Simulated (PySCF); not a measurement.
## Run report: C$_{5}$H$_{9}$N$_{2}$O (charge +1), spin–spin coupling calculation

System: C$_{5}$H$_{9}$N$_{2}$O, charge +1.
Method: KT2/6-31G indirect spin-spin coupling, non-relativistic, gas phase (PySCF 2.14.0).

The geometry comes from this level: GFN2-xTB. It belongs to a series of runs on one base structure; here: KT2/6-31G; grid level 4. Figures and captions count atoms from 1; the log counts them from 0 in places.

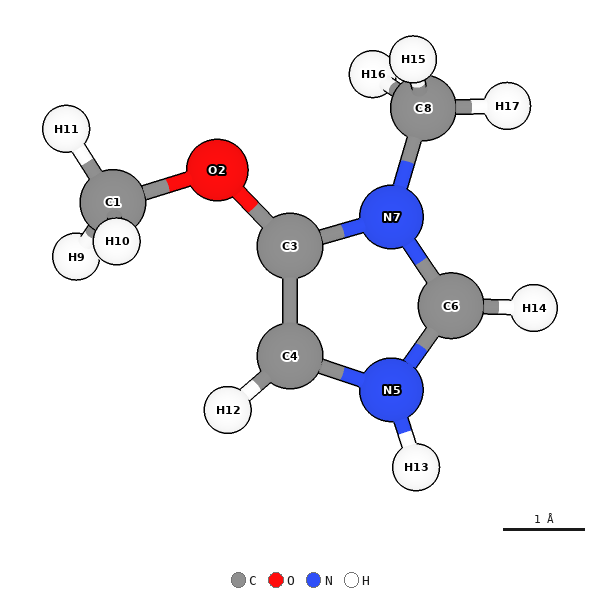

*The structure as given in the input (ball-and-stick view, seen at a tilt; atoms are numbered from 1 in the order of the input).*

**Input**
```
{"job": {"kind": "j", "xc": "KT2", "basis": "6-31G", "grid": 4}, "charge": 1, "multiplicity": 1}
C     -2.497282    -0.602468    -0.411590
O     -1.427617     0.304804    -0.160171
C     -0.214998    -0.202468    -0.053266
C      0.306246    -1.472090    -0.129388
N      1.653452    -1.347245     0.069407
C      1.955171    -0.069787     0.258512
N      0.835532     0.651121     0.189233
C      0.693836     2.075519     0.334836
H     -2.349571    -1.123855    -1.358951
H     -2.591761    -1.325174     0.400827
H     -3.393272     0.011210    -0.465551
H     -0.168852    -2.414236    -0.304518
H      2.309887    -2.116076     0.070834
H      2.935354     0.326742     0.438273
H      0.023160     2.294528     1.166351
H      0.258057     2.495118    -0.572383
H      1.665662     2.526386     0.517635
```

The first line tells a small driver script what to run in PySCF; the rest is the geometry in Å.

Hardware: 1 CPU thread, shared host.

Command:
```bash
OMP_NUM_THREADS=1 python <driver script> task.json out
```

**The program's output**
```
coarse grid: 14224 points
cycle   1  E = -386.6837390489  dE =  1.711e+00  |g| = 5.816e-01  |ddm| = 4.115e+00
cycle   2  E = -386.2653457188  dE =  4.184e-01  |g| = 1.487e+00  |ddm| = 2.421e+00
cycle   3  E = -386.7502027059  dE = -4.849e-01  |g| = 1.877e-01  |ddm| = 1.868e+00
cycle   4  E = -386.7583188669  dE = -8.116e-03  |g| = 8.553e-02  |ddm| = 3.098e-01
cycle   5  E = -386.7601154219  dE = -1.797e-03  |g| = 2.224e-02  |ddm| = 1.014e-01
cycle   6  E = -386.7602413323  dE = -1.259e-04  |g| = 5.288e-03  |ddm| = 2.921e-02
cycle   7  E = -386.7602476748  dE = -6.343e-06  |g| = 2.960e-03  |ddm| = 8.634e-03
final grid: 368424 points
cycle   8  E = -386.6179069157  dE = -1.232e-04  |g| = 1.273e-02  |ddm| = 5.637e-02
cycle   9  E = -386.6178421561  dE =  6.476e-05  |g| = 2.129e-02  |ddm| = 3.077e-02
cycle  10  E = -386.6179428433  dE = -1.007e-04  |g| = 4.202e-03  |ddm| = 2.069e-02
cycle  11  E = -386.6179471692  dE = -4.326e-06  |g| = 5.588e-04  |ddm| = 4.794e-03
cycle  12  E = -386.6179472316  dE = -6.244e-08  |g| = 2.115e-04  |ddm| = 6.308e-04
cycle  13  E = -386.6179472409  dE = -9.263e-09  |g| = 7.534e-05  |ddm| = 2.477e-04
cycle  14  E = -386.6179472423  dE = -1.416e-09  |g| = 1.483e-05  |ddm| = 1.085e-04
cycle  15  E = -386.6179472423  dE = -5.923e-11  |g| = 4.357e-06  |ddm| = 2.778e-05
```

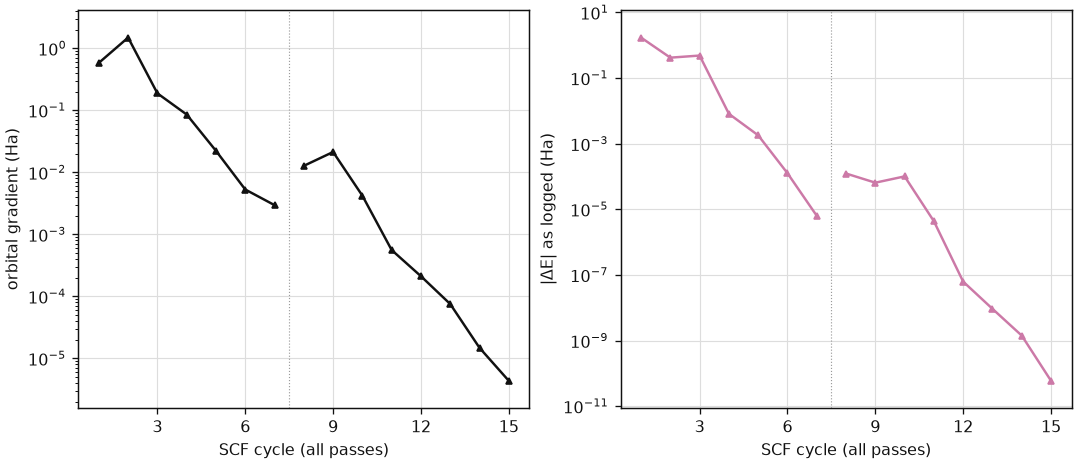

*Convergence of the self-consistent field: orbital gradient and size of the energy change against the SCF cycle. The dotted line marks the change from a coarse to the final integration grid.*

The first 7 cycles use a coarse grid, the final grid takes over at cycle 8, and the field converges after 15 cycles in all.

```
converged SCF energy = -386.6179472423

Indirect spin-spin couplings (Hz)
  i      j    bonds     total        FC       PSO       DSO        SD
  0 C    1 O    1     15.305    16.749    -1.304    -0.140         -
  0 C    2 C    2     -0.890    -0.634    -0.254    -0.002         -
  0 C    3 C    3      2.218     2.251    -0.063     0.030         -
  0 C    5 C    4     -0.236    -0.158     0.006    -0.083         -
  0 C    6 N    3     -1.407    -1.452     0.039     0.033    -0.027
  0 C    8 H    1    154.897   153.920     0.154     0.824         -
  0 C    9 H    1    155.024   154.048     0.153     0.824         -
  0 C   10 H    1    164.224   163.375     0.086     0.763         -
  0 C   11 H    4      0.162     0.055    -0.071     0.178         -
  0 C   13 H    5      0.242     0.467     0.114    -0.340         -
  0 C   14 H    5     -0.179    -0.046     0.044    -0.178         -
  0 C   15 H    5     -0.179    -0.046     0.044    -0.178         -
  0 C   16 H    5     -0.278    -0.063     0.119    -0.334         -
  1 O    2 C    1     15.888    12.134     3.967    -0.213         -
  1 O    3 C    2      3.680     1.687     1.980     0.013         -
  1 O    4 N    3     -0.605    -0.383    -0.170    -0.020    -0.032
  1 O    5 C    3     -0.142    -0.560     0.365     0.052         -
  1 O    6 N    2      5.648     5.998    -0.624     0.010     0.265
  1 O    7 C    3     -0.723    -0.756     0.055    -0.022         -
  1 O    8 H    2     -0.211     0.191    -0.473     0.071         -
  1 O    9 H    2     -0.231     0.170    -0.472     0.071         -
  1 O   10 H    2    -14.160   -13.598    -0.584     0.023         -
  1 O   11 H    3      0.788     0.482     0.221     0.085         -
  1 O   12 H    4      0.633     0.347     0.027     0.259         -
  1 O   13 H    4     -0.688    -0.984     0.068     0.228         -
  1 O   14 H    4     -0.256    -0.170     0.053    -0.138         -
  1 O   15 H    4     -0.255    -0.169     0.053    -0.139         -
  1 O   16 H    4     -0.282    -0.416    -0.043     0.177         -
  2 C    3 C    1     86.075    91.086    -5.385     0.374         -
  2 C    4 N    2     -2.841    -2.726    -0.040    -0.025    -0.050
  2 C    5 C    2      1.894     1.703     0.149     0.043         -
  2 C    6 N    1    -18.838   -20.908     2.486    -0.173    -0.243
  2 C    7 C    2     -0.549    -0.295    -0.256     0.002         -
  2 C    8 H    3      0.960     1.046    -0.185     0.099         -
  2 C    9 H    3      0.933     1.020    -0.185     0.098         -
  2 C   10 H    3     13.989    14.387     0.108    -0.505         -
  2 C   11 H    2      2.164     3.160    -0.769    -0.227         -
  2 C   12 H    3      6.502     6.975     0.163    -0.636         -
  2 C   13 H    3      6.445     6.842     0.144    -0.541         -
  2 C   14 H    3      1.660     1.777    -0.181     0.064         -
  2 C   15 H    3      1.667     1.783    -0.182     0.065         -
  2 C   16 H    3      5.765     6.124     0.072    -0.431         -
  3 C    4 N    1    -14.704   -16.831     2.262    -0.124    -0.012
  3 C    5 C    2     -0.035     0.273    -0.301    -0.006         -
  3 C    6 N    2     -3.036    -3.333     0.155    -0.018     0.160
  3 C    7 C    3      1.034     1.132     0.003    -0.100         -
  3 C    8 H    4      0.386     0.240    -0.090     0.236         -
  3 C    9 H    4      0.384     0.239    -0.090     0.235         -
  3 C   10 H    4     -0.859    -0.584     0.047    -0.322         -
  3 C   11 H    1    198.678   197.192     0.346     1.140         -
  3 C   12 H    2      1.441     2.587    -0.553    -0.593         -
  3 C   13 H    3      2.482     3.049     0.070    -0.637         -
  3 C   14 H    4     -1.115    -0.896     0.091    -0.310         -
  3 C   15 H    4     -1.114    -0.895     0.091    -0.310         -
  3 C   16 H    4     -0.470    -0.166     0.091    -0.395         -
  4 N    5 C    1    -18.292   -21.048     3.464    -0.126    -0.582
  4 N    6 N    2      0.945     0.783    -0.204     0.005     0.359
  4 N    7 C    3     -0.803    -0.909     0.073     0.042    -0.008
  4 N   11 H    2     -1.539    -1.940     0.283     0.124    -0.005
  4 N   12 H    1    -98.475   -96.425    -1.417    -0.460    -0.173
  4 N   13 H    2     -1.800    -2.428     0.430     0.164     0.034
  4 N   14 H    4     -0.304    -0.433    -0.032     0.143     0.018
  4 N   15 H    4     -0.303    -0.432    -0.032     0.143     0.018
  4 N   16 H    4      0.352     0.229    -0.015     0.127     0.011
  5 C    6 N    1    -20.010   -22.734     3.307    -0.147    -0.436
  5 C    7 C    2      1.326     1.626    -0.263    -0.037         -
  5 C    8 H    5     -0.355    -0.136     0.031    -0.250         -
  5 C    9 H    5     -0.356    -0.137     0.031    -0.251         -
  5 C   11 H    3      4.001     4.493     0.133    -0.626         -
  5 C   12 H    2      4.640     6.228    -0.937    -0.650         -
  5 C   13 H    1    217.237   215.836     0.224     1.177         -
  5 C   14 H    3      4.989     5.290     0.048    -0.349         -
  5 C   15 H    3      5.004     5.306     0.048    -0.350         -
  5 C   16 H    3      4.695     4.782    -0.239     0.152         -
  6 N    7 C    1    -11.195   -10.641    -0.006    -0.124    -0.424
  6 N    8 H    4      0.157     0.086    -0.017     0.095    -0.008
  6 N    9 H    4      0.156     0.085    -0.017     0.095    -0.008
  6 N   11 H    3     -3.254    -3.495     0.005     0.212     0.023
  6 N   12 H    3     -2.255    -2.600     0.016     0.285     0.044
  6 N   13 H    2     -2.675    -3.281     0.462     0.109     0.035
  6 N   14 H    2      2.591     2.719    -0.094    -0.028    -0.006
  6 N   15 H    2      2.594     2.723    -0.094    -0.029    -0.006
  6 N   16 H    2      1.217     1.297    -0.050    -0.014    -0.015
  7 C    8 H    5     -0.188    -0.023     0.074    -0.239         -
  7 C    9 H    5     -0.188    -0.023     0.074    -0.239         -
  7 C   10 H    5     -0.155    -0.033     0.041    -0.163         -
  7 C   12 H    4      0.252     0.602     0.131    -0.481         -
  7 C   13 H    3      1.484     1.559    -0.010    -0.066         -
  7 C   14 H    1    158.637   157.373     0.431     0.833         -
  7 C   15 H    1    158.548   157.284     0.431     0.833         -
  7 C   16 H    1    154.189   152.847     0.524     0.817         -
  8 H    9 H    2    -16.041   -14.655     0.945    -2.331         -
  8 H   10 H    2    -21.084   -19.545     0.937    -2.476         -
  8 H   11 H    5      0.316    -0.510    -0.542     1.368         -
  8 H   12 H    6     -0.592    -0.040     0.289    -0.841         -
  8 H   13 H    6     -0.750    -0.017     0.394    -1.128         -
  8 H   14 H    6     -0.657     0.028     0.355    -1.039         -
  8 H   16 H    6     -0.676     0.045     0.412    -1.133         -
  9 H   10 H    2    -21.033   -19.489     0.939    -2.483         -
  9 H   11 H    5      0.312    -0.508    -0.538     1.358         -
  9 H   12 H    6     -0.593    -0.041     0.289    -0.841         -
  9 H   13 H    6     -0.750    -0.017     0.394    -1.128         -
  9 H   15 H    6     -0.656     0.028     0.354    -1.038         -
  9 H   16 H    6     -0.676     0.045     0.412    -1.133         -
 10 H   11 H    5     -0.787    -0.044     0.387    -1.131         -
 10 H   12 H    6     -0.809     0.043     0.450    -1.301         -
 10 H   13 H    6     -0.519     0.258     0.422    -1.199         -
 10 H   14 H    6     -0.216     0.011     0.033    -0.260         -
 10 H   15 H    6     -0.214     0.011     0.032    -0.257         -
 10 H   16 H    6     -0.596     0.067     0.366    -1.029         -
 11 H   12 H    3      3.082     3.786     0.179    -0.883         -
 11 H   13 H    4      0.951     2.473     0.768    -2.291         -
 11 H   14 H    5     -0.733     0.138     0.475    -1.346         -
 11 H   15 H    5     -0.732     0.138     0.475    -1.345         -
 12 H   13 H    3      2.583     3.510     0.202    -1.129         -
 12 H   14 H    5     -1.437    -0.343     0.552    -1.645         -
 12 H   15 H    5     -1.437    -0.343     0.552    -1.647         -
 12 H   16 H    5     -0.967    -0.069     0.461    -1.358         -
 13 H   14 H    4     -2.421    -1.641     0.433    -1.213         -
 13 H   15 H    4     -2.420    -1.639     0.435    -1.216         -
 14 H   15 H    2    -24.317   -23.181     0.991    -2.127         -
 14 H   16 H    2    -22.073   -20.635     0.946    -2.384         -
 15 H   16 H    2    -22.108   -20.673     0.945    -2.380         -
```

**Key numbers**

| quantity | value |
| --- | --- |
| outcome | converged |
| total energy | −386.617947 hartree |
| HOMO | −10.13 eV |
| LUMO | −5.80 eV |
| wall time | 29 s |
| peak memory | 0.5 GiB |

Settings chosen away from the usual ones: KT2/6-31G; grid level 4.

Hardware used: one thread of Arm Neoverse V1. The machine was shared with other jobs.
